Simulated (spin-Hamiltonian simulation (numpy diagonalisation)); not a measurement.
# Energy levels of Tl²⁺ in a magnetic field

Levels of a spin Hamiltonian for Tl²⁺ (an ion with a single 6s electron) with the field along y. Spin S = 1/2; g = 1.9986, 2.0032 and 2.0031 along x, y and z; A(²⁰⁵Tl) = 100700 MHz.

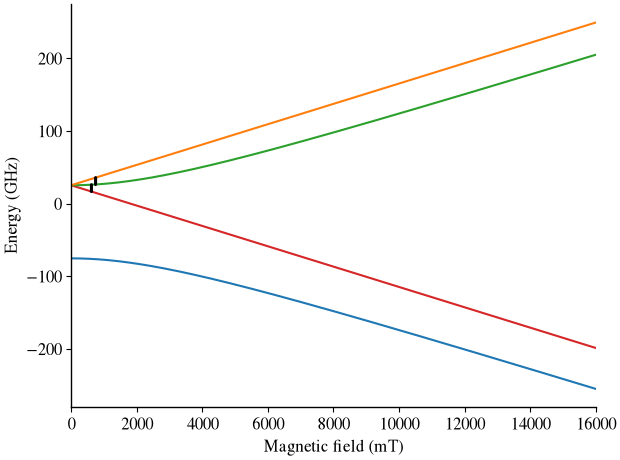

The diagram has 4 levels: 2S + 1 = 2 for the electron spin times 2I + 1 = 2 for the ²⁰⁵Tl nucleus. At zero field they fall into three groups between 0 and 101000 MHz above the lowest. The splitting comes from the hyperfine coupling alone. Short strokes mark the allowed transitions at 9.4 GHz: 619.7 mT and 746.3 mT. Towards strong fields the slopes approach ±g μ_B/2h = ±14.0 GHz/T. Within each bundle neighbouring levels end up about |A|/2 = 50400 MHz apart, with A the hyperfine coupling along y.

Unless a measurement is named, the values are calculated.
